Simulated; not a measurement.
BN$_{2}$H$_{6}$F: several calculations on one system

**1. Relaxation**

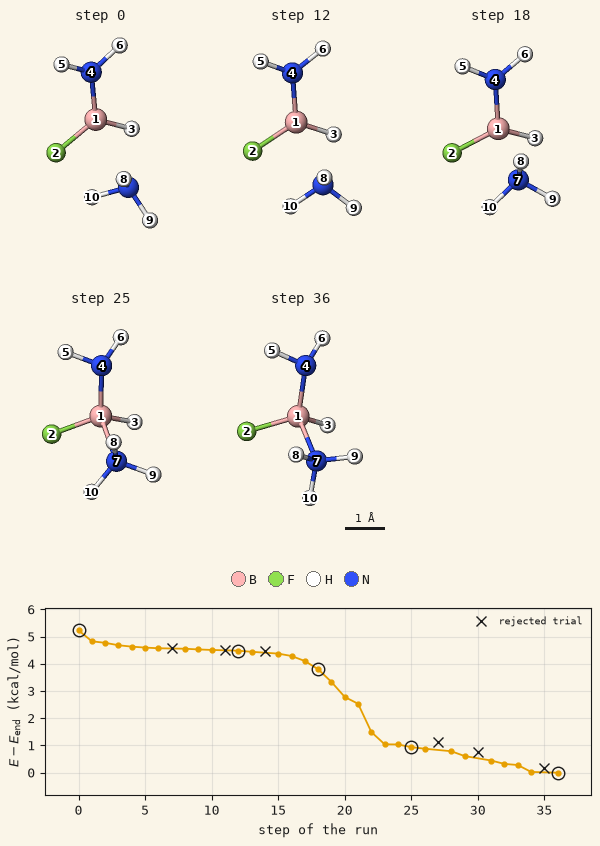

Frames of a relaxation of BN2H6F, marked on the history of the run. The picture is a ball-and-stick view, seen from a free direction.

The run was meant to prepare an end point of a later path (reaction) calculation, from a guessed geometry; whether the relaxed structure still is that end point isn't judged here.

These are results of RKS r2SCANh-D4/def2-SVP, not measurements.

Input file:
```yaml
crystal:
  periodic: [false, false, false]
  atoms:
    - { symbol: B, position_ang: [-0.092693, -0.292714, -0.168179] }
    - { symbol: F, position_ang: [-0.13148, -0.564457, 1.1402] }
    - { symbol: H, position_ang: [0.97136, -0.111425, -0.7026] }
    - { symbol: "N", position_ang: [-1.280173, -0.381311, -0.898678] }
    - { symbol: H, position_ang: [-2.179655, -0.515022, -0.456647] }
    - { symbol: H, position_ang: [-1.324979, -0.187499, -1.887317] }
    - { symbol: "N", position_ang: [-0.168936, 2.226609, 0.930448] }
    - { symbol: H, position_ang: [-1.045834, 2.737312, 1.010501] }
    - { symbol: H, position_ang: [0.564591, 2.8767, 1.207711] }
    - { symbol: H, position_ang: [-0.194902, 1.494406, 1.662562] }
basis:
  gaussian: { orbitals: def2-SVP }
hamiltonian:
  xc: r2scanh
  dispersion: d4
relax:
  f_tol: 0.03
  max_steps: 50
```

Run as
```bash
dft run input.yaml --threads 2 --pin off --max-ram 3072MiB --backend cpu --events-out ev --progress --plain --runs-dir out
```

What happens along the run?

The atom that moves furthest after the best rigid fit is H9 (1.22 Å). Largest moves by element: H 1.22 Å, N 0.62 Å, B 0.57 Å, F 0.31 Å. Among the contacts that change: B1–N7 2.750 → 1.701 Å, B1–N4 1.397 → 1.479 Å, B1–F2 1.337 → 1.401 Å, B1–H3 1.204 → 1.230 Å. New bonds form, among them: B1–N7 (2.75 → 1.70 Å). Bond angles that change, for instance: B1–N4–H5 122.4° → 112.9°, B1–N4–H6 122.6° → 114.2°, H5–N4–H6 114.5° → 107.6°. The energy falls by 5.23 kcal/mol in 30 accepted moves (36 points after the start). Largest force component: 0.62 eV/Å at the start, 0.014 eV/Å at the end. The line search rejected the trial steps at points 7, 11, 14, 27, 30, 35 of the run, counted from 0. The run took 96 s on 2 threads of Arm Neoverse V1, with other jobs on the host, peak memory 0.18 GiB. From step 0 to 12: H9 moves most (0.42 Å), energy −0.75 kcal/mol. From step 12 to 18: H8 moves most (0.51 Å), energy −0.68 kcal/mol. From step 18 to 25: N4 moves most (0.31 Å), energy −2.86 kcal/mol. From step 25 to 36: H atoms move most (0.56 Å), energy −0.94 kcal/mol.

```
step  E − E(0), kcal/mol  largest force component, eV/Å      note
   0                0.00                         0.6184          
   1               -0.40                         0.3022          
   2               -0.46                         0.1562          
   3               -0.55                         0.1533          
   4               -0.60                         0.1206          
   5               -0.63                         0.1745          
   6               -0.66                         0.1521          
   7               -0.65                         0.1723  rejected
   8               -0.68                         0.1637          
   9               -0.70                         0.0503          
  10               -0.72                         0.0516          
  11               -0.71                         0.2722  rejected
  13               -0.79                         0.1740          
  14               -0.77                         0.3815  rejected
  15               -0.85                         0.1183          
  17               -1.13                         0.1120          
  18               -1.43                         0.3961          
  20               -2.45                         0.8436          
  21               -2.70                         0.8580          
  22               -3.74                         0.4965          
  24               -4.19                         0.2818          
  25               -4.29                         0.0899          
  26               -4.35                         0.2014          
  28               -4.44                         0.0620          
  29               -4.62                         0.1362          
  31               -4.78                         0.0820          
  32               -4.91                         0.1564          
  33               -4.95                         0.4384          
  35               -5.06                         0.4072  rejected
  36               -5.23                         0.0137
```

**2. Relaxation**

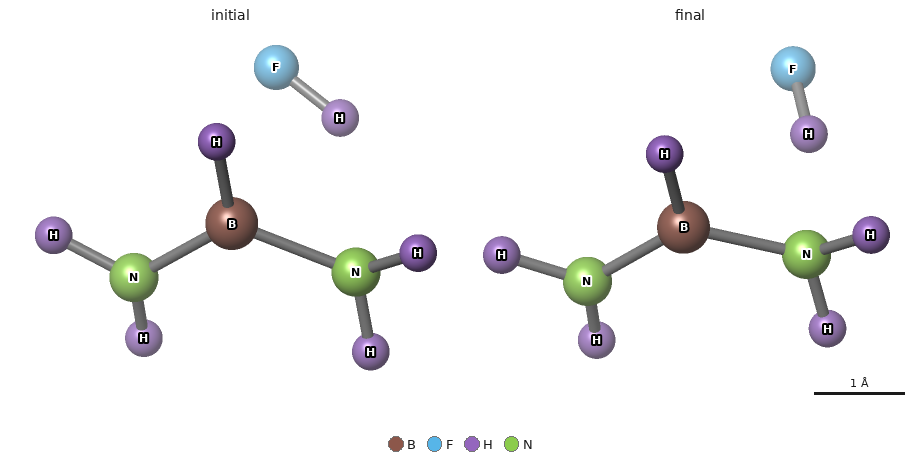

The structure of BN2H6F before (left) and after (right) a relaxation, at one scale.

The picture is a ball-and-stick view, seen at a tilt.

The run was meant to prepare an end point of a later path (reaction) calculation, from a guessed geometry; whether the relaxed structure still is that end point isn't judged here.

Method: RKS r2SCANh-D4/def2-SVP. Settings: no spin polarisation; force threshold 0.03 eV/Å; at most 50 steps.

> What changed between the two?

The F atom moves most after the best rigid fit: 0.66 Å. Largest moves by element: F 0.66 Å, H 0.34 Å, N 0.25 Å, B 0.11 Å. Some distances before and after: B–N 1.492 → 1.440 Å, F–H 0.925 → 0.947 Å, B–N 1.404 → 1.399 Å. The energy falls by 7.05 kcal/mol in 8 geometry steps. Largest force component: 1.9 eV/Å at the start, 0.0074 eV/Å at the end.

Limits of the set-up: the start holds two separate molecules, 2.2 Å apart at their closest, whose relative position is a soft coordinate.

**3. Path**

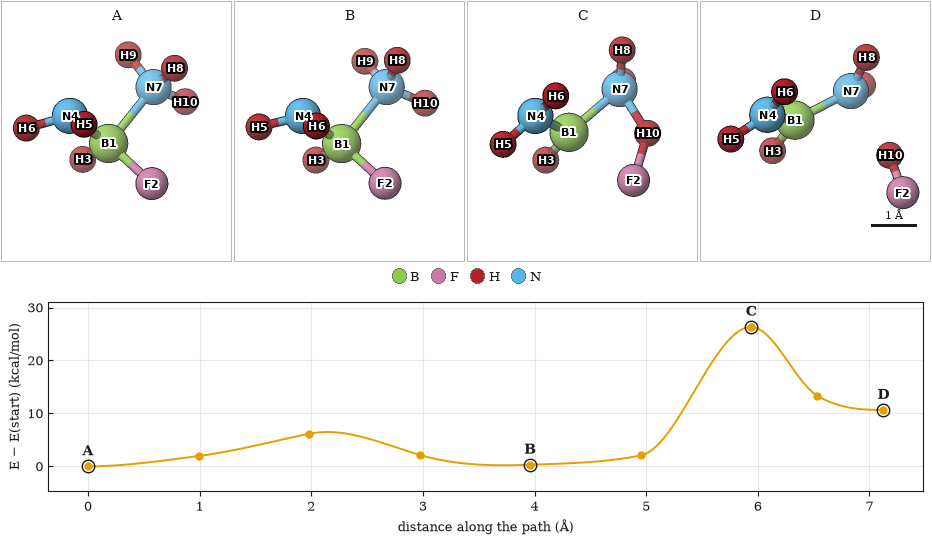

NEB run on BN₂H₆F. Images are numbered from 0 (start) to 8 (end). Frames A to D are images 0, 4, 6, 8. A ball-and-stick model, seen from a free direction.

Computed with an electronic-structure code, RKS r2SCANh-D4/def2-SVP. Set-up: 7 movable images; climbing image; force threshold 0.05 eV/Å; iteration limit 60; starting path through a guess of the saddle point.

### Read off the barrier and say what moves.

The energy climbs by 26.4 kcal/mol to image 6 and then falls by 15.7 kcal/mol, so the end point sits at +10.6 kcal/mol. The profile has 2 maxima (images 2, 6) with a dip at image 4 (+0.3 kcal/mol), so the process runs in steps. The path has more than one stage, and so few images may leave a stage unresolved. Breaking: B1–F2 (1.40 → 1.85 at the top → 2.96 Å), N7–H10 (1.02 → 1.24 at the top → 1.75 Å). Forming: F2–H10 (2.59 → 1.18 at the top → 0.95 Å). The band converged in 37 iterations. The largest component of the band force went from 20 to 0.031 eV/Å. The climbing image converged on the top of the path. Its vibrational analysis gives one imaginary mode (893i cm⁻¹), as a transition state must have.
